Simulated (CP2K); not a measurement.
# SiH4O2 (SMILES O[SiH2]O) at PM6

Aim: the vertical singlet–triplet gap of SiH4O2 at PM6, from 2 runs. 

Program for the calculation: CP2K 2026.2.

2 further runs of the same task are left out: 2 set aside as unsound or not needed.

### 1 The system as given

SiH4O2 has 7 atoms, charge 0, and is taken as a singlet. As SMILES, `O[SiH2]O`. The shape is that of a GFN2-xTB optimisation. This is one conformer, not always the lowest.

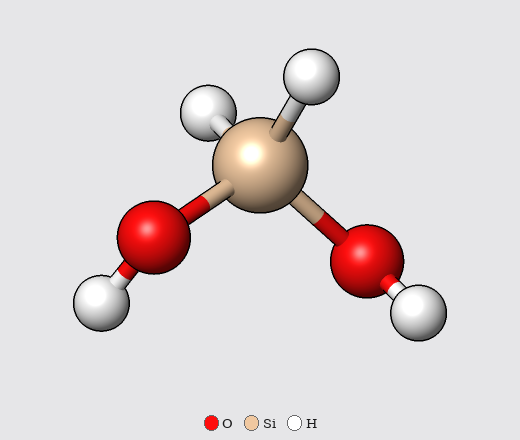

Viewed from a chosen angle; oxygen red, silicon light orange, hydrogen white.

### 2 The energy at PM6

calc.inp reads:

```
&GLOBAL
  PROJECT calc
  RUN_TYPE ENERGY
  PRINT_LEVEL MEDIUM
&END

&FORCE_EVAL
  METHOD QS
  &DFT
    &QS
      METHOD PM6
      EPS_DEFAULT 1.0E-10
      &SE
        &COULOMB
          CUTOFF [angstrom] 50
          RC_RANGE [angstrom] 0
        &END
        &EXCHANGE
          CUTOFF [angstrom] 50
          RC_RANGE [angstrom] 0
        &END
      &END
    &END
    &POISSON
      PERIODIC NONE
      POISSON_SOLVER ANALYTIC
    &END
    &SCF
      SCF_GUESS ATOMIC
      EPS_SCF 1.0E-06
      MAX_SCF 100
      ADDED_MOS 8
      &DIAGONALIZATION
        ALGORITHM STANDARD
      &END
      &MIXING
        METHOD DIRECT_P_MIXING
        ALPHA 0.4
      &END
    &END
    &PRINT
      &MOMENTS
        PERIODIC F
        REFERENCE COM
        MAX_MOMENT 1
      &END
      &MO ON
        ENERGIES T
        OCCUPATION_NUMBERS T
        NDIGITS 6
        &EACH
          QS_SCF 0
        &END
        ADD_LAST NUMERIC
      &END
      &HIRSHFELD OFF
      &END
    &END
  &END
  &SUBSYS
    &CELL
      ABC 11.2 10.7 10.5
      PERIODIC NONE
    &END
    &COORD
      O     -1.392450    -0.080850     0.266480
      Si     0.123460     0.461460     0.023300
      O      1.181850    -0.732500    -0.303420
      H     -1.868780    -0.564990    -0.403190
      H      0.250280     1.262360    -1.182560
      H      0.378900     1.110030     1.298350
      H      1.326730    -1.455520     0.301040
    &END
    &TOPOLOGY
      &CENTER_COORDINATES
      &END
    &END
  &END
&END
```

The run is started by

```console
OMP_NUM_THREADS=1 cp2k.psmp calc.inp > calc.out
```

Log, shortened:

```text
CP2K| version string:                                       CP2K version 2026.2
[...]
 GLOBAL| Method name                                                        CP2K
[...]
 GLOBAL| Run type                                                         ENERGY
[...]
                             - Atoms:                                          7
[...]
                             - Spherical basis functions:                     21
[...]
 Number of electrons:                                                         20
[...]
     1 P_Mix/Diag. 0.40E+00    0.0     0.74200847       -21.6856046806 -2.17E+01
[...]
    15 DIIS/Diag.  0.35E-06    0.0     0.00000083       -26.2006775768 -4.49E-11
  *** SCF run converged in    15 steps ***
  Core-core repulsion energy [eV]:                            890.84235476460321
  Core Hamiltonian energy [eV]:                             -1200.19407106159542
  Two-electron integral energy [eV]:                         -807.20995709617080
  Electronic energy [eV]:                                   -1603.79904960968088
  Total energy [eV]:                                         -712.95669484507755
  Atomic reference energy [eV]:                               706.57364086593009
  Heat of formation [kcal/mol]:                              -147.19673326209377
[...]
 SE_DIPOLE| Moment [Debye]          0.49038406       1.76177514       0.09821046
 SE_DIPOLE| Derivative [a.u.]       0.00000000       0.00000000       0.00000000
 ENERGY| Total FORCE_EVAL ( QS ) energy [hartree]            -26.200677576833279
[...]
```

Run time: 1.1 s. Hardware: 1 thread of Intel Xeon Platinum 8259CL at 2.50GHz (Skylake/Cascade Lake), shared host; peak memory 0.19 GiB.

### 3 The triplet

gas.inp reads:

```
&global
   project gas
   run_type ENERGY
   print_level MEDIUM
&end

&force_eval
   method QS
   &dft
      charge 0
      multiplicity 3
      lsd T
      &qs
         method PM6
         eps_default 1.0E-10
         &se
            &coulomb
               cutoff [angstrom] 50
               rc_range [angstrom] 0
            &end
            &exchange
               cutoff [angstrom] 50
               rc_range [angstrom] 0
            &end
         &end
      &end
      &poisson
         periodic NONE
         poisson_solver ANALYTIC
      &end
      &scf
         scf_guess ATOMIC
         eps_scf 1.0E-06
         max_scf 100
         added_mos 2
         &diagonalization
            algorithm STANDARD
         &end
         &mixing
            method DIRECT_P_MIXING
            alpha 0.4
         &end
      &end
      &print
         &moments
            periodic F
            reference COM
            max_moment 1
         &end
         &mo ON
            energies T
            occupation_numbers T
            ndigits 6
            &each
               qs_scf 0
            &end
            add_last NUMERIC
         &end
         &hirshfeld OFF
         &end
      &end
   &end
   &subsys
      &cell
         abc [angstrom] 11.2 10.7 10.5
         periodic NONE
      &end
      &coord
         O     -1.392450    -0.080850     0.266480
         Si     0.123460     0.461460     0.023300
         O      1.181850    -0.732500    -0.303420
         H     -1.868780    -0.564990    -0.403190
         H      0.250280     1.262360    -1.182560
         H      0.378900     1.110030     1.298350
         H      1.326730    -1.455520     0.301040
      &end
      &topology
         &center_coordinates
         &end
      &end
   &end
&end
```

The run is started by

```console
OMP_NUM_THREADS=1 cp2k.psmp gas.inp > gas.out
```

Log, shortened:

```text
CP2K| version string:                                       CP2K version 2026.2
[...]
 GLOBAL| Method name                                                        CP2K
[...]
 GLOBAL| Run type                                                         ENERGY
[...]
                             - Atoms:                                          7
[...]
                             - Spherical basis functions:                     21
[...]
 Number of electrons:                                                         11
[...]
     1 P_Mix/Diag. 0.40E+00    0.0     0.41629399       -21.6856046806 -2.17E+01
[...]
    32 DIIS/Diag.  0.64E-07    0.0     0.00000047       -26.0165104670 -2.51E-12
  *** SCF run converged in    32 steps ***
  Core-core repulsion energy [eV]:                            890.84235476460321
  Core Hamiltonian energy [eV]:                             -1201.28659270513276
  Two-electron integral energy [eV]:                         -795.00202996881899
  Electronic energy [eV]:                                   -1598.78760768954226
  Total energy [eV]:                                         -707.94525292493915
  Atomic reference energy [eV]:                               706.57364086593009
  Heat of formation [kcal/mol]:                               -31.63012799963550
[...]
 SE_DIPOLE| Moment [Debye]          0.32199976       1.12954081       0.06633450
 SE_DIPOLE| Derivative [a.u.]       0.00000000       0.00000000       0.00000000
 ENERGY| Total FORCE_EVAL ( QS ) energy [hartree]            -26.016510466973813
[...]
```

It took 1.2 s on 1 thread of Intel Xeon Platinum 8259CL at 2.50GHz (Skylake/Cascade Lake), shared host; peak memory 0.19 GiB.

### 4 Results

Level: PM6.

| quantity | value |
| --- | --- |
| singlet: total energy | -26.20068 Eh |
| singlet: dipole moment | 1.83 D |
| singlet: HOMO energy | -10.84 eV |
| singlet: LUMO energy | 0.37 eV |
| singlet: HOMO–LUMO gap | 11.21 eV |
| singlet: heat of formation | -147.2 kcal/mol |
| triplet: total energy | -26.01651 Eh |
| triplet: dipole moment | 1.18 D |
| triplet: HOMO energy (highest over α and β) | -5.66 eV |
| triplet: LUMO energy (lowest over α and β) | -4.41 eV |
| triplet: heat of formation | -31.6 kcal/mol |
| vertical energy of the triplet above the singlet | 5.011 eV |

**Reading.** At this shape the triplet lies 5.01 eV (116 kcal/mol) above the singlet.
